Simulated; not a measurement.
# C4H9Cl (2-chlorobutane): B3LYP/6-31G(d) (spherical functions)

Aim: the energy change on altering one bond length of C4H9Cl (2-chlorobutane) at B3LYP/6-31G* (spherical functions), from 2 runs. 

The calculation is run with an electronic-structure code.

43 further runs of the same task are left out: 43 set aside as unsound or not needed. Runs told in other sessions of the task aren't counted.

## (1) Starting point

C4H9Cl: 14 atoms, total charge 0, spin state singlet. SMILES: `CCC(C)Cl`. Geometry: relaxed at PBE0-D4/def2-TZVP. This is one conformer, not always the lowest.

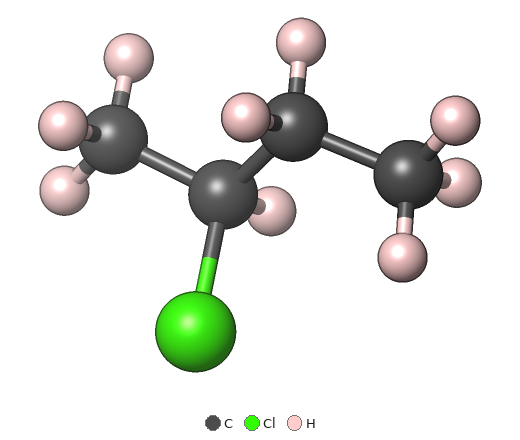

The structure, seen from a chosen angle (carbon dark grey, chlorine green, hydrogen pink).

## (2) The energy at B3LYP/6-31G(d) (spherical functions)

job.yaml

```yaml
crystal:
  periodic: [false, false, false]
  atoms:
    - {symbol: C, position_ang: [-0.898350, 1.693310, 0.352980]}
    - {symbol: C, position_ang: [0.152250, 0.603810, 0.447270]}
    - {symbol: C, position_ang: [-0.121750, -0.611390, -0.415580]}
    - {symbol: C, position_ang: [0.878330, -1.723800, -0.207410]}
    - {symbol: Cl, position_ang: [-0.120760, -0.144680, -2.159400]}
    - {symbol: H, position_ang: [-0.659980, 2.522130, 1.022450]}
    - {symbol: H, position_ang: [-0.965140, 2.086800, -0.662610]}
    - {symbol: H, position_ang: [-1.885540, 1.313510, 0.630810]}
    - {symbol: H, position_ang: [0.222130, 0.245090, 1.481460]}
    - {symbol: H, position_ang: [1.139670, 0.999590, 0.188160]}
    - {symbol: H, position_ang: [-1.136720, -0.973550, -0.235740]}
    - {symbol: H, position_ang: [0.845260, -2.056610, 0.834090]}
    - {symbol: H, position_ang: [1.890510, -1.377260, -0.426300]}
    - {symbol: H, position_ang: [0.660080, -2.576950, -0.850190]}
basis:
  gaussian: {orbitals: 6-31G_st_-spherical.json}
hamiltonian: {xc: {name: B3LYP}}
accuracy: high
output: {orbitals: {seedname: orbitals}}
```

The basis set 6-31G* is read from a file made from the Basis Set Exchange's data (not shown).

Started as:

```sh
$ dft run job.yaml --threads 1 --pin off --max-ram 3480MiB --events-out events.jsonl --progress --plain --runs-dir runs
```

Output:

```text
Warning: RAYON_NUM_THREADS=1 ignored (pool sized by the plan → 1); use --threads N
Functional definition: B3LYP
  name "B3LYP"
  parameter a0 = 0.2
  parameter ax = 0.72
  parameter ac = 0.81
  exchange = (1 - a0 - ax)*slater_x + ax*b88_x + a0*exact_x
  correlation = (1 - ac)*vwn_rpa_c + ac*lyp_c
2338 factors; integrals over basis functions are off by at most 5.2e-9 eV
mean field evaluation 1: about -16810.6375 eV, gradient 5.4e1 eV
mean field evaluation 2: about -16807.9569 eV, gradient 6.2e1 eV
mean field evaluation 4: about -16817.6963 eV, gradient 2.4e0 eV
mean field evaluation 8: about -16817.9977 eV, gradient 1.8e-1 eV
mean field evaluation 16: about -16817.9978 eV, gradient 3.9e-5 eV
mean field -16817.99783468 eV, -618.0500207762 hartree, gradient 9.0e-8 eV, S^2 0.000000; 0 other end points of the search recorded, 0 dependent functions left out
reference -16817.99787333 eV, -618.0500221965 hartree; 25, 25 occupied and 67, 67 virtual orbitals, 2338 factors
Total energy: -16817.99787333 eV, -618.0500221965 hartree
```

Run time: 8.1 s. Hardware: 1 thread of Intel Xeon Platinum 8488C (Sapphire Rapids), shared host; peak memory 0.38 GiB.

## (3) The distorted shape

job.yaml

```yaml
crystal:
  periodic: [false, false, false]
  atoms:
    - {symbol: C, position_ang: [-0.898647, 1.553285, 0.876171]}
    - {symbol: C, position_ang: [0.151953, 0.463785, 0.970461]}
    - {symbol: C, position_ang: [-0.122047, -0.751415, 0.107611]}
    - {symbol: C, position_ang: [0.878033, -1.863825, 0.315781]}
    - {symbol: Cl, position_ang: [-0.120760, -0.144680, -2.159400]}
    - {symbol: H, position_ang: [-0.660277, 2.382105, 1.545641]}
    - {symbol: H, position_ang: [-0.965437, 1.946775, -0.139419]}
    - {symbol: H, position_ang: [-1.885837, 1.173485, 1.154001]}
    - {symbol: H, position_ang: [0.221833, 0.105065, 2.004651]}
    - {symbol: H, position_ang: [1.139373, 0.859565, 0.711351]}
    - {symbol: H, position_ang: [-1.137017, -1.113575, 0.287451]}
    - {symbol: H, position_ang: [0.844963, -2.196635, 1.357281]}
    - {symbol: H, position_ang: [1.890213, -1.517285, 0.096891]}
    - {symbol: H, position_ang: [0.659783, -2.716975, -0.326999]}
basis:
  gaussian:
    orbitals: 6-31G_st_-spherical.json
hamiltonian:
  xc: {name: B3LYP}
accuracy: high
output:
  orbitals: {seedname: orbitals}
```

The basis set 6-31G* is read from a file made from the Basis Set Exchange's data (not shown).

Started as:

```sh
$ dft run job.yaml --threads 1 --pin off --max-ram 3480MiB --events-out events.jsonl --progress --plain --runs-dir runs
```

Output, cut to the lines that bear on the results:

```text
Warning: RAYON_NUM_THREADS=1 ignored (pool sized by the plan → 1); use --threads N
[... 7 set-up lines as earlier in the session ...]
2313 factors; integrals over basis functions are off by at most 4.3e-9 eV
mean field evaluation 1: about -16810.2633 eV, gradient 5.1e1 eV
mean field evaluation 2: about -16808.6546 eV, gradient 5.6e1 eV
mean field evaluation 4: about -16816.6968 eV, gradient 3.7e0 eV
mean field evaluation 8: about -16816.9987 eV, gradient 2.4e-1 eV
mean field evaluation 16: about -16816.9988 eV, gradient 3.8e-5 eV
mean field -16816.99881881 eV, -618.0133076201 hartree, gradient 2.9e-8 eV, S^2 0.000000; 0 other end points of the search recorded, 0 dependent functions left out
reference -16816.99885861 eV, -618.0133090828 hartree; 25, 25 occupied and 67, 67 virtual orbitals, 2313 factors
Total energy: -16816.99885861 eV, -618.0133090828 hartree
```

Wall time 7.8 s (1 thread of Intel Xeon Platinum 8488C (Sapphire Rapids), shared host); peak memory 0.38 GiB.

## (4) What came out

Level: B3LYP/6-31G* (spherical functions).

| quantity | value |
| --- | --- |
| first shape: total energy | -618.05002 Eh |
| first shape: HOMO energy | -7.83 eV |
| first shape: LUMO energy | 1.04 eV |
| first shape: HOMO–LUMO gap | 8.87 eV |
| distorted shape: total energy | -618.01331 Eh |
| distorted shape: HOMO energy | -7.39 eV |
| distorted shape: LUMO energy | -2.38 eV |
| distorted shape: HOMO–LUMO gap | 5.02 eV |
| energy change with the C3–Cl5 bond stretched from 1.805 to 2.347 Å | 0.999 eV |

**Reading.** With the C3–Cl5 bond stretched from 1.805 to 2.347 Å the energy rises by 1.00 eV (96.4 kJ/mol). The first shape isn't relaxed at this level, so the change isn't measured from a minimum.
